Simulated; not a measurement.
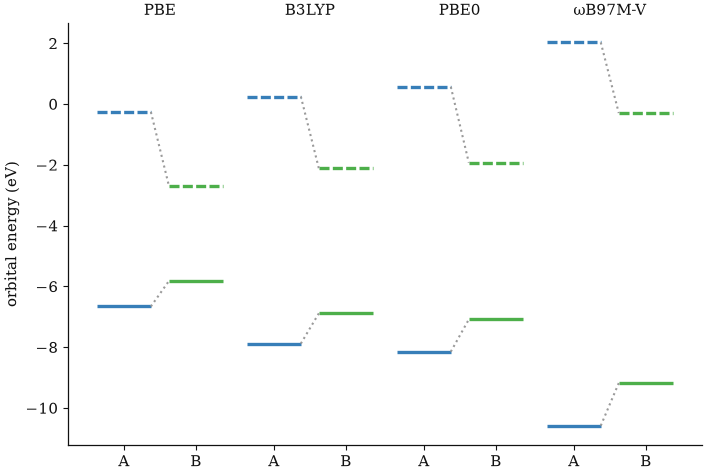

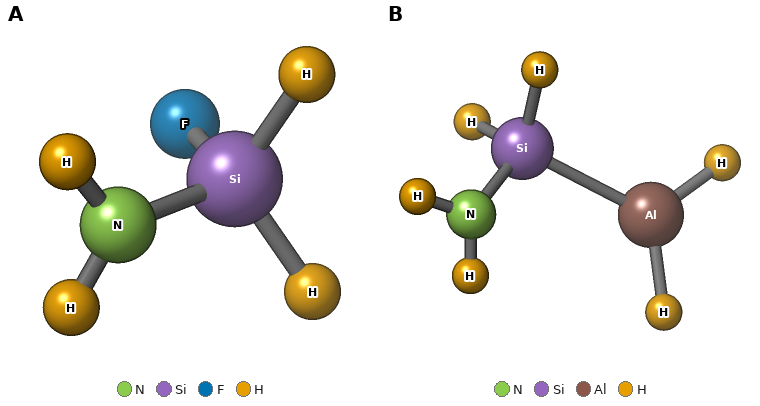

One change: A, SiNH₄F (SMILES N[SiH2]F), becomes B, AlSiNH₆ (SMILES N[SiH2][AlH2]). F on Si is replaced by AlH₂. HOMO (solid) and LUMO (dashed) computed in def2-TZVPP at PBE0-D4/def2-TZVP geometries, both minima by their frequencies, gas phase. Empty levels above zero depend strongly on the basis.

### What does the change do to HOMO and LUMO?

PBE: the HOMO rises by 0.84 eV, the LUMO falls by 2.43 eV, and the separation goes from 6.40 to 3.13 eV. B3LYP: the HOMO rises by 1.00 eV, the LUMO falls by 2.37 eV, and the separation goes from 8.13 to 4.77 eV. PBE0: the HOMO rises by 1.06 eV, the LUMO falls by 2.50 eV, and the separation goes from 8.72 to 5.16 eV. ωB97M-V: the HOMO rises by 1.40 eV, the LUMO falls by 2.32 eV, and the separation goes from 12.61 to 8.88 eV.

### Do the functionals agree on the effect?

They agree on the direction for both levels; the HOMO shift lies between 0.84 and 1.40 eV and the LUMO shift between −2.50 and −2.32 eV, while the separations themselves differ by up to 6.2 eV between functionals.
